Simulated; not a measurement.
# Run report: C3H7NSe, molecular dynamics (part 1 of 4)

System: C3H7NSe.
Method: RKS PBE0-D4/def2-SVP.

It belongs to a series of runs on one base structure; here: dynamics from the highest image of the converged band. Figures and captions count atoms from 1; the log counts them from 0 in places.

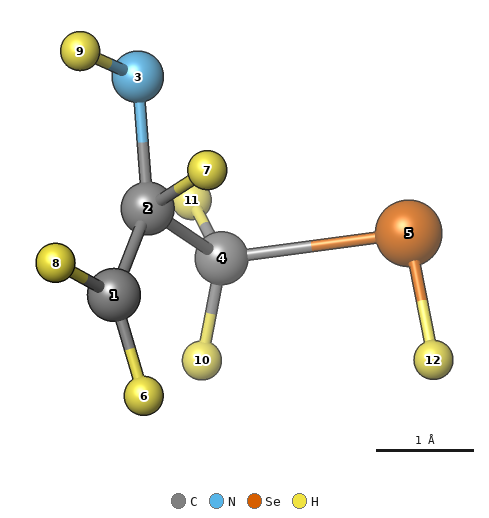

Fig. 1: The starting structure (ball-and-stick view, seen at a tilt; atoms are numbered from 1 in the order of the input). Bond lengths as drawn: C–C 1.41 to 1.51 Å, C–H 1.09 to 1.23 Å, C–N 1.37 Å, C–Se 1.96 Å, H–N 1.03 Å and H–Se 1.47 Å.

## The input
```yaml
crystal:
  periodic: [false, false, false]
  atoms:
    - { symbol: C, position_ang: [-1.290082, 0.607693, -0.319153] }
    - { symbol: C, position_ang: [0.056665, 0.575787, 0.084465] }
    - { symbol: "N", position_ang: [0.588733, 1.217989, 1.169423] }
    - { symbol: C, position_ang: [0.992909, -0.411162, -0.564943] }
    - { symbol: Se, position_ang: [1.214378, -2.068787, 0.454897] }
    - { symbol: H, position_ang: [-1.657434, -0.095211, -1.067812] }
    - { symbol: H, position_ang: [-0.578478, 0.237749, 1.081253] }
    - { symbol: H, position_ang: [-1.977029, 1.35142, 0.091151] }
    - { symbol: H, position_ang: [-0.076548, 1.923857, 1.505289] }
    - { symbol: H, position_ang: [0.688199, -0.661525, -1.587627] }
    - { symbol: H, position_ang: [1.988292, 0.052558, -0.581786] }
    - { symbol: H, position_ang: [0.127296, -2.785569, -0.231257] }
basis:
  gaussian: { orbitals: def2-SVP }
hamiltonian:
  xc: pbe0
  dispersion: d4
md:
  timestep: 0.5
  n_steps: 200
  ensemble: nve
  temperature: 300.0
  initial_velocities: maxwell_boltzmann
  seed: 5846
```

Hardware: 2 threads of Intel Xeon (Granite Rapids), 16 GiB of memory available, shared host.

Launch command:
```bash
dft run input.yaml --threads 2 --pin off --max-ram 3072MiB --backend cpu --events-out ev --progress --plain --runs-dir out
```

## Log
```
Engine: dft, x86_64-unknown-linux-gnu
Functional definition: PBE0
  parameter a = 0.25
  parameter kappa = 0.804
  parameter beta = 0.06672455060314922
  exchange = (1 - a)*pbe_x(kappa = kappa, mu = beta*pi^2/3) + a*exact_x
  correlation = pbe_c(beta = beta)
1376 factors; integrals over basis functions are off by at most 3.2e-4 eV
mean field evaluation 1: about -70029.2492 eV, gradient 5.2e1 eV
mean field evaluation 2: about -70024.2382 eV, gradient 6.8e1 eV
mean field evaluation 4: about -70035.7989 eV, gradient 4.2e0 eV
mean field evaluation 8: about -70035.8731 eV, gradient 3.6e-1 eV
mean field evaluation 16: about -70035.8734 eV, gradient 4.8e-5 eV
mean field -70035.87342611 eV, -2573.7708763894 hartree, gradient 4.8e-5 eV, S^2 0.000000; 0 other end points of the search recorded, 0 dependent functions left out
the calculation of the forces begins
reference -70035.87345185 eV, -2573.7708773356 hartree; 33, 33 occupied and 90, 90 virtual orbitals, 1376 factors
md step     0: t =     0.00 fs  T =   300.0 K  F+E_penalty+E_count = -70036.10418317 eV  E_kin = 0.387780 eV  conserved = -70035.71640318 eV  (28 SCF iters)
these checks for a lower state are left out or cut short: starts, cluster_reference, orbital_swaps, neighbouring_geometries, increment
1376 factors; integrals over basis functions are off by at most 3.3e-4 eV
mean field -70035.86423001 eV, -2573.7705384392 hartree, gradient 2.0e-5 eV, S^2 0.000000; 0 other end points of the search recorded, 0 dependent functions left out
the calculation of the forces begins
reference -70035.86425576 eV, -2573.7705393855 hartree; 33, 33 occupied and 90, 90 virtual orbitals, 1376 factors
md step     1: t =     0.50 fs  T =   293.1 K  F+E_penalty+E_count = -70036.09508500 eV  E_kin = 0.378819 eV  conserved = -70035.71626623 eV  (33 SCF iters, 3 dispersion substeps)
[... from here on the SCF iterations and repeated set-up lines of each step are left out, up to the last step ...]
md step     2: t =     1.00 fs  T =   273.8 K  F+E_penalty+E_count = -70036.06976247 eV  E_kin = 0.353960 eV  conserved = -70035.71580260 eV  (33 SCF iters, 3 dispersion substeps)
md step     3: t =     1.50 fs  T =   247.9 K  F+E_penalty+E_count = -70036.03558716 eV  E_kin = 0.320427 eV  conserved = -70035.71516010 eV  (33 SCF iters, 3 dispersion substeps)
md step     4: t =     2.00 fs  T =   222.8 K  F+E_penalty+E_count = -70036.00259709 eV  E_kin = 0.288002 eV  conserved = -70035.71459493 eV  (33 SCF iters, 3 dispersion substeps)
md step     5: t =     2.50 fs  T =   205.2 K  F+E_penalty+E_count = -70035.97955471 eV  E_kin = 0.265210 eV  conserved = -70035.71434508 eV  (27 SCF iters, 3 dispersion substeps)
md step     6: t =     3.00 fs  T =   198.0 K  F+E_penalty+E_count = -70035.97036321 eV  E_kin = 0.255883 eV  conserved = -70035.71447998 eV  (28 SCF iters, 3 dispersion substeps)
md step     7: t =     3.50 fs  T =   199.7 K  F+E_penalty+E_count = -70035.97301502 eV  E_kin = 0.258156 eV  conserved = -70035.71485933 eV  (33 SCF iters, 3 dispersion substeps)
md step     8: t =     4.00 fs  T =   206.1 K  F+E_penalty+E_count = -70035.98166796 eV  E_kin = 0.266430 eV  conserved = -70035.71523846 eV  (32 SCF iters, 3 dispersion substeps)
md step     9: t =     4.50 fs  T =   212.7 K  F+E_penalty+E_count = -70035.99033865 eV  E_kin = 0.274919 eV  conserved = -70035.71542012 eV  (32 SCF iters, 3 dispersion substeps)
md step    10: t =     5.00 fs  T =   217.1 K  F+E_penalty+E_count = -70035.99598035 eV  E_kin = 0.280646 eV  conserved = -70035.71533458 eV  (32 SCF iters, 3 dispersion substeps)
md step    11: t =     5.50 fs  T =   220.2 K  F+E_penalty+E_count = -70035.99968940 eV  E_kin = 0.284667 eV  conserved = -70035.71502287 eV  (32 SCF iters, 3 dispersion substeps)
md step    12: t =     6.00 fs  T =   225.6 K  F+E_penalty+E_count = -70036.00619265 eV  E_kin = 0.291616 eV  conserved = -70035.71457668 eV  (32 SCF iters, 3 dispersion substeps)
md step    13: t =     6.50 fs  T =   238.6 K  F+E_penalty+E_count = -70036.02247760 eV  E_kin = 0.308390 eV  conserved = -70035.71408735 eV  (32 SCF iters, 3 dispersion substeps)
md step    14: t =     7.00 fs  T =   265.1 K  F+E_penalty+E_count = -70036.05635218 eV  E_kin = 0.342730 eV  conserved = -70035.71362225 eV  (33 SCF iters, 3 dispersion substeps)
md step    15: t =     7.50 fs  T =   311.1 K  F+E_penalty+E_count = -70036.11532296 eV  E_kin = 0.402098 eV  conserved = -70035.71322463 eV  (32 SCF iters, 3 dispersion substeps)
md step    16: t =     8.00 fs  T =   381.3 K  F+E_penalty+E_count = -70036.20580069 eV  E_kin = 0.492874 eV  conserved = -70035.71292625 eV  (32 SCF iters, 3 dispersion substeps)
md step    17: t =     8.50 fs  T =   479.4 K  F+E_penalty+E_count = -70036.33248063 eV  E_kin = 0.619724 eV  conserved = -70035.71275665 eV  (29 SCF iters, 3 dispersion substeps)
md step    18: t =     9.00 fs  T =   608.0 K  F+E_penalty+E_count = -70036.49861473 eV  E_kin = 0.785874 eV  conserved = -70035.71274048 eV  (32 SCF iters, 3 dispersion substeps)
md step    19: t =     9.50 fs  T =   768.9 K  F+E_penalty+E_count = -70036.70685346 eV  E_kin = 0.993853 eV  conserved = -70035.71300093 eV  (32 SCF iters, 3 dispersion substeps)
md step    20: t =    10.00 fs  T =   960.8 K  F+E_penalty+E_count = -70036.95569191 eV  E_kin = 1.241992 eV  conserved = -70035.71369998 eV  (32 SCF iters, 3 dispersion substeps)
md step    21: t =    10.50 fs  T =  1177.6 K  F+E_penalty+E_count = -70037.23711301 eV  E_kin = 1.522166 eV  conserved = -70035.71494680 eV  (31 SCF iters, 3 dispersion substeps)
md step    22: t =    11.00 fs  T =  1407.9 K  F+E_penalty+E_count = -70037.53651942 eV  E_kin = 1.819861 eV  conserved = -70035.71665821 eV  (31 SCF iters, 3 dispersion substeps)
md step    23: t =    11.50 fs  T =  1637.1 K  F+E_penalty+E_count = -70037.83448724 eV  E_kin = 2.116173 eV  conserved = -70035.71831471 eV  (31 SCF iters, 3 dispersion substeps)
md step    24: t =    12.00 fs  T =  1850.8 K  F+E_penalty+E_count = -70038.11142627 eV  E_kin = 2.392303 eV  conserved = -70035.71912372 eV  (31 SCF iters, 3 dispersion substeps)
md step    25: t =    12.50 fs  T =  2040.2 K  F+E_penalty+E_count = -70038.35549365 eV  E_kin = 2.637109 eV  conserved = -70035.71838419 eV  (31 SCF iters, 3 dispersion substeps)
md step    26: t =    13.00 fs  T =  2212.3 K  F+E_penalty+E_count = -70038.57699484 eV  E_kin = 2.859633 eV  conserved = -70035.71736201 eV  (31 SCF iters, 3 dispersion substeps)
md step    27: t =    13.50 fs  T =  2374.3 K  F+E_penalty+E_count = -70038.78724187 eV  E_kin = 3.068975 eV  conserved = -70035.71826645 eV  (30 SCF iters, 3 dispersion substeps)
md step    28: t =    14.00 fs  T =  2514.8 K  F+E_penalty+E_count = -70038.97200713 eV  E_kin = 3.250628 eV  conserved = -70035.72137954 eV  (30 SCF iters, 3 dispersion substeps)
md step    29: t =    14.50 fs  T =  2604.3 K  F+E_penalty+E_count = -70039.09055945 eV  E_kin = 3.366319 eV  conserved = -70035.72424079 eV  (30 SCF iters, 5 dispersion substeps)
md step    30: t =    15.00 fs  T =  2616.0 K  F+E_penalty+E_count = -70039.10630590 eV  E_kin = 3.381495 eV  conserved = -70035.72481108 eV  (30 SCF iters, 5 dispersion substeps)
md step    31: t =    15.50 fs  T =  2545.1 K  F+E_penalty+E_count = -70039.01297288 eV  E_kin = 3.289747 eV  conserved = -70035.72322617 eV  (31 SCF iters, 5 dispersion substeps)
md step    32: t =    16.00 fs  T =  2408.2 K  F+E_penalty+E_count = -70038.83360375 eV  E_kin = 3.112862 eV  conserved = -70035.72074197 eV  (31 SCF iters, 5 dispersion substeps)
md step    33: t =    16.50 fs  T =  2232.8 K  F+E_penalty+E_count = -70038.60452818 eV  E_kin = 2.886173 eV  conserved = -70035.71835563 eV  (32 SCF iters, 5 dispersion substeps)
md step    34: t =    17.00 fs  T =  2046.5 K  F+E_penalty+E_count = -70038.36185965 eV  E_kin = 2.645311 eV  conserved = -70035.71654873 eV  (31 SCF iters, 5 dispersion substeps)
md step    35: t =    17.50 fs  T =  1870.5 K  F+E_penalty+E_count = -70038.13315453 eV  E_kin = 2.417750 eV  conserved = -70035.71540434 eV  (32 SCF iters, 5 dispersion substeps)
md step    36: t =    18.00 fs  T =  1715.9 K  F+E_penalty+E_count = -70037.93276951 eV  E_kin = 2.218020 eV  conserved = -70035.71474913 eV  (30 SCF iters, 5 dispersion substeps)
md step    37: t =    18.50 fs  T =  1589.3 K  F+E_penalty+E_count = -70037.76874430 eV  E_kin = 2.054270 eV  conserved = -70035.71447429 eV  (32 SCF iters, 5 dispersion substeps)
md step    38: t =    19.00 fs  T =  1494.6 K  F+E_penalty+E_count = -70037.64638792 eV  E_kin = 1.931893 eV  conserved = -70035.71449523 eV  (30 SCF iters, 5 dispersion substeps)
md step    39: t =    19.50 fs  T =  1432.5 K  F+E_penalty+E_count = -70037.56628843 eV  E_kin = 1.851622 eV  conserved = -70035.71466638 eV  (32 SCF iters, 5 dispersion substeps)
md step    40: t =    20.00 fs  T =  1401.2 K  F+E_penalty+E_count = -70037.52605409 eV  E_kin = 1.811171 eV  conserved = -70035.71488293 eV  (32 SCF iters, 5 dispersion substeps)
md step    41: t =    20.50 fs  T =  1398.1 K  F+E_penalty+E_count = -70037.52226998 eV  E_kin = 1.807173 eV  conserved = -70035.71509676 eV  (32 SCF iters, 5 dispersion substeps)
md step    42: t =    21.00 fs  T =  1420.4 K  F+E_penalty+E_count = -70037.55136599 eV  E_kin = 1.836066 eV  conserved = -70035.71529979 eV  (32 SCF iters, 5 dispersion substeps)
md step    43: t =    21.50 fs  T =  1465.4 K  F+E_penalty+E_count = -70037.60974167 eV  E_kin = 1.894233 eV  conserved = -70035.71550819 eV  (32 SCF iters, 5 dispersion substeps)
md step    44: t =    22.00 fs  T =  1529.9 K  F+E_penalty+E_count = -70037.69329060 eV  E_kin = 1.977520 eV  conserved = -70035.71577105 eV  (32 SCF iters, 5 dispersion substeps)
md step    45: t =    22.50 fs  T =  1609.3 K  F+E_penalty+E_count = -70037.79631678 eV  E_kin = 2.080142 eV  conserved = -70035.71617528 eV  (33 SCF iters, 5 dispersion substeps)
md step    46: t =    23.00 fs  T =  1699.2 K  F+E_penalty+E_count = -70037.91325805 eV  E_kin = 2.196336 eV  conserved = -70035.71692200 eV  (34 SCF iters, 5 dispersion substeps)
md step    47: t =    23.50 fs  T =  1793.5 K  F+E_penalty+E_count = -70038.03697251 eV  E_kin = 2.318289 eV  conserved = -70035.71868349 eV  (34 SCF iters, 5 dispersion substeps)
md step    48: t =    24.00 fs  T =  1872.1 K  F+E_penalty+E_count = -70038.14225173 eV  E_kin = 2.419893 eV  conserved = -70035.72235853 eV  (33 SCF iters, 5 dispersion substeps)
md step    49: t =    24.50 fs  T =  1894.4 K  F+E_penalty+E_count = -70038.17726131 eV  E_kin = 2.448658 eV  conserved = -70035.72860359 eV  (32 SCF iters, 5 dispersion substeps)
md step    50: t =    25.00 fs  T =  1798.4 K  F+E_penalty+E_count = -70038.06077704 eV  E_kin = 2.324594 eV  conserved = -70035.73618277 eV  (31 SCF iters, 5 dispersion substeps)
md step    51: t =    25.50 fs  T =  1524.1 K  F+E_penalty+E_count = -70037.70861484 eV  E_kin = 1.970103 eV  conserved = -70035.73851179 eV  (31 SCF iters, 5 dispersion substeps)
md step    52: t =    26.00 fs  T =  1091.7 K  F+E_penalty+E_count = -70037.13571883 eV  E_kin = 1.411136 eV  conserved = -70035.72458263 eV  (31 SCF iters, 5 dispersion substeps)
md step    53: t =    26.50 fs  T =   691.6 K  F+E_penalty+E_count = -70036.59289759 eV  E_kin = 0.894021 eV  conserved = -70035.69887619 eV  (32 SCF iters, 5 dispersion substeps)
md step    54: t =    27.00 fs  T =   592.1 K  F+E_penalty+E_count = -70036.45950714 eV  E_kin = 0.765297 eV  conserved = -70035.69421017 eV  (32 SCF iters, 5 dispersion substeps)
md step    55: t =    27.50 fs  T =   838.5 K  F+E_penalty+E_count = -70036.80131148 eV  E_kin = 1.083852 eV  conserved = -70035.71745955 eV  (28 SCF iters, 5 dispersion substeps)
md step    56: t =    28.00 fs  T =  1197.3 K  F+E_penalty+E_count = -70037.28328524 eV  E_kin = 1.547658 eV  conserved = -70035.73562696 eV  (32 SCF iters, 5 dispersion substeps)
md step    57: t =    28.50 fs  T =  1441.9 K  F+E_penalty+E_count = -70037.60015754 eV  E_kin = 1.863811 eV  conserved = -70035.73634618 eV  (32 SCF iters, 5 dispersion substeps)
md step    58: t =    29.00 fs  T =  1515.7 K  F+E_penalty+E_count = -70037.68841636 eV  E_kin = 1.959173 eV  conserved = -70035.72924306 eV  (31 SCF iters, 5 dispersion substeps)
md step    59: t =    29.50 fs  T =  1468.2 K  F+E_penalty+E_count = -70037.62013391 eV  E_kin = 1.897761 eV  conserved = -70035.72237331 eV  (31 SCF iters, 5 dispersion substeps)
md step    60: t =    30.00 fs  T =  1365.7 K  F+E_penalty+E_count = -70037.48323337 eV  E_kin = 1.765270 eV  conserved = -70035.71796327 eV  (33 SCF iters, 5 dispersion substeps)
md step    61: t =    30.50 fs  T =  1256.1 K  F+E_penalty+E_count = -70037.33928333 eV  E_kin = 1.623581 eV  conserved = -70035.71570277 eV  (32 SCF iters, 5 dispersion substeps)
md step    62: t =    31.00 fs  T =  1165.7 K  F+E_penalty+E_count = -70037.22158617 eV  E_kin = 1.506771 eV  conserved = -70035.71481535 eV  (32 SCF iters, 5 dispersion substeps)
md step    63: t =    31.50 fs  T =  1103.9 K  F+E_penalty+E_count = -70037.14153601 eV  E_kin = 1.426947 eV  conserved = -70035.71458936 eV  (32 SCF iters, 5 dispersion substeps)
md step    64: t =    32.00 fs  T =  1072.5 K  F+E_penalty+E_count = -70037.10092464 eV  E_kin = 1.386310 eV  conserved = -70035.71461490 eV  (31 SCF iters, 5 dispersion substeps)
md step    65: t =    32.50 fs  T =  1071.7 K  F+E_penalty+E_count = -70037.09995340 eV  E_kin = 1.385251 eV  conserved = -70035.71470283 eV  (32 SCF iters, 3 dispersion substeps)
md step    66: t =    33.00 fs  T =  1101.1 K  F+E_penalty+E_count = -70037.13800078 eV  E_kin = 1.423232 eV  conserved = -70035.71476912 eV  (31 SCF iters, 3 dispersion substeps)
md step    67: t =    33.50 fs  T =  1160.0 K  F+E_penalty+E_count = -70037.21420757 eV  E_kin = 1.499384 eV  conserved = -70035.71482391 eV  (32 SCF iters, 3 dispersion substeps)
md step    68: t =    34.00 fs  T =  1247.5 K  F+E_penalty+E_count = -70037.32747217 eV  E_kin = 1.612533 eV  conserved = -70035.71493923 eV  (33 SCF iters, 3 dispersion substeps)
md step    69: t =    34.50 fs  T =  1361.7 K  F+E_penalty+E_count = -70037.47532410 eV  E_kin = 1.760119 eV  conserved = -70035.71520461 eV  (33 SCF iters, 3 dispersion substeps)
md step    70: t =    35.00 fs  T =  1498.9 K  F+E_penalty+E_count = -70037.65317970 eV  E_kin = 1.937486 eV  conserved = -70035.71569365 eV  (33 SCF iters, 3 dispersion substeps)
md step    71: t =    35.50 fs  T =  1654.3 K  F+E_penalty+E_count = -70037.85497256 eV  E_kin = 2.138368 eV  conserved = -70035.71660470 eV  (32 SCF iters, 3 dispersion substeps)
md step    72: t =    36.00 fs  T =  1818.4 K  F+E_penalty+E_count = -70038.06881284 eV  E_kin = 2.350434 eV  conserved = -70035.71837867 eV  (32 SCF iters, 3 dispersion substeps)
md step    73: t =    36.50 fs  T =  1970.5 K  F+E_penalty+E_count = -70038.26839414 eV  E_kin = 2.547006 eV  conserved = -70035.72138843 eV  (28 SCF iters, 3 dispersion substeps)
md step    74: t =    37.00 fs  T =  2077.2 K  F+E_penalty+E_count = -70038.41056664 eV  E_kin = 2.684982 eV  conserved = -70035.72558463 eV  (32 SCF iters, 3 dispersion substeps)
md step    75: t =    37.50 fs  T =  2096.5 K  F+E_penalty+E_count = -70038.43939384 eV  E_kin = 2.709979 eV  conserved = -70035.72941534 eV  (31 SCF iters, 3 dispersion substeps)
md step    76: t =    38.00 fs  T =  1998.2 K  F+E_penalty+E_count = -70038.31148577 eV  E_kin = 2.582845 eV  conserved = -70035.72864048 eV  (32 SCF iters, 3 dispersion substeps)
md step    77: t =    38.50 fs  T =  1807.5 K  F+E_penalty+E_count = -70038.05549329 eV  E_kin = 2.336400 eV  conserved = -70035.71909286 eV  (32 SCF iters, 3 dispersion substeps)
md step    78: t =    39.00 fs  T =  1634.0 K  F+E_penalty+E_count = -70037.81842048 eV  E_kin = 2.112047 eV  conserved = -70035.70637309 eV  (31 SCF iters, 3 dispersion substeps)
md step    79: t =    39.50 fs  T =  1602.4 K  F+E_penalty+E_count = -70037.77679723 eV  E_kin = 2.071286 eV  conserved = -70035.70551110 eV  (31 SCF iters, 3 dispersion substeps)
md step    80: t =    40.00 fs  T =  1721.7 K  F+E_penalty+E_count = -70037.94287637 eV  E_kin = 2.225468 eV  conserved = -70035.71740873 eV  (31 SCF iters, 3 dispersion substeps)
md step    81: t =    40.50 fs  T =  1876.4 K  F+E_penalty+E_count = -70038.15273108 eV  E_kin = 2.425472 eV  conserved = -70035.72725929 eV  (31 SCF iters, 3 dispersion substeps)
md step    82: t =    41.00 fs  T =  1954.9 K  F+E_penalty+E_count = -70038.25536206 eV  E_kin = 2.526895 eV  conserved = -70035.72846714 eV  (31 SCF iters, 3 dispersion substeps)
md step    83: t =    41.50 fs  T =  1926.1 K  F+E_penalty+E_count = -70038.21446011 eV  E_kin = 2.489627 eV  conserved = -70035.72483297 eV  (32 SCF iters, 3 dispersion substeps)
md step    84: t =    42.00 fs  T =  1816.6 K  F+E_penalty+E_count = -70038.06883839 eV  E_kin = 2.348180 eV  conserved = -70035.72065821 eV  (32 SCF iters, 3 dispersion substeps)
md step    85: t =    42.50 fs  T =  1667.4 K  F+E_penalty+E_count = -70037.87286653 eV  E_kin = 2.155294 eV  conserved = -70035.71757292 eV  (32 SCF iters, 3 dispersion substeps)
md step    86: t =    43.00 fs  T =  1511.8 K  F+E_penalty+E_count = -70037.66987268 eV  E_kin = 1.954172 eV  conserved = -70035.71570055 eV  (34 SCF iters, 3 dispersion substeps)
md step    87: t =    43.50 fs  T =  1371.7 K  F+E_penalty+E_count = -70037.48787908 eV  E_kin = 1.773088 eV  conserved = -70035.71479146 eV  (32 SCF iters, 3 dispersion substeps)
md step    88: t =    44.00 fs  T =  1258.0 K  F+E_penalty+E_count = -70037.34060380 eV  E_kin = 1.626068 eV  conserved = -70035.71453576 eV  (32 SCF iters, 3 dispersion substeps)
md step    89: t =    44.50 fs  T =  1172.8 K  F+E_penalty+E_count = -70037.23053132 eV  E_kin = 1.515926 eV  conserved = -70035.71460521 eV  (31 SCF iters, 3 dispersion substeps)
md step    90: t =    45.00 fs  T =  1115.1 K  F+E_penalty+E_count = -70037.15621566 eV  E_kin = 1.441402 eV  conserved = -70035.71481345 eV  (32 SCF iters, 3 dispersion substeps)
md step    91: t =    45.50 fs  T =  1083.5 K  F+E_penalty+E_count = -70037.11557375 eV  E_kin = 1.400534 eV  conserved = -70035.71503925 eV  (30 SCF iters, 3 dispersion substeps)
md step    92: t =    46.00 fs  T =  1076.1 K  F+E_penalty+E_count = -70037.10616860 eV  E_kin = 1.390969 eV  conserved = -70035.71520007 eV  (32 SCF iters, 3 dispersion substeps)
md step    93: t =    46.50 fs  T =  1091.4 K  F+E_penalty+E_count = -70037.12598227 eV  E_kin = 1.410705 eV  conserved = -70035.71527765 eV  (34 SCF iters, 3 dispersion substeps)
md step    94: t =    47.00 fs  T =  1128.3 K  F+E_penalty+E_count = -70037.17377449 eV  E_kin = 1.458484 eV  conserved = -70035.71529009 eV  (33 SCF iters, 3 dispersion substeps)
md step    95: t =    47.50 fs  T =  1187.0 K  F+E_penalty+E_count = -70037.24957318 eV  E_kin = 1.534318 eV  conserved = -70035.71525537 eV  (33 SCF iters, 3 dispersion substeps)
md step    96: t =    48.00 fs  T =  1269.2 K  F+E_penalty+E_count = -70037.35585699 eV  E_kin = 1.640561 eV  conserved = -70035.71529624 eV  (33 SCF iters, 3 dispersion substeps)
md step    97: t =    48.50 fs  T =  1375.9 K  F+E_penalty+E_count = -70037.49425396 eV  E_kin = 1.778512 eV  conserved = -70035.71574223 eV  (33 SCF iters, 3 dispersion substeps)
```

The PBE0-D4/def2-SVP dynamics run behind this (12 atoms in its input) took 8.2 min of wall time on 2 threads of Intel Xeon 6975P-C (Granite Rapids). The machine was shared, so the time is rough. The program was a development build.
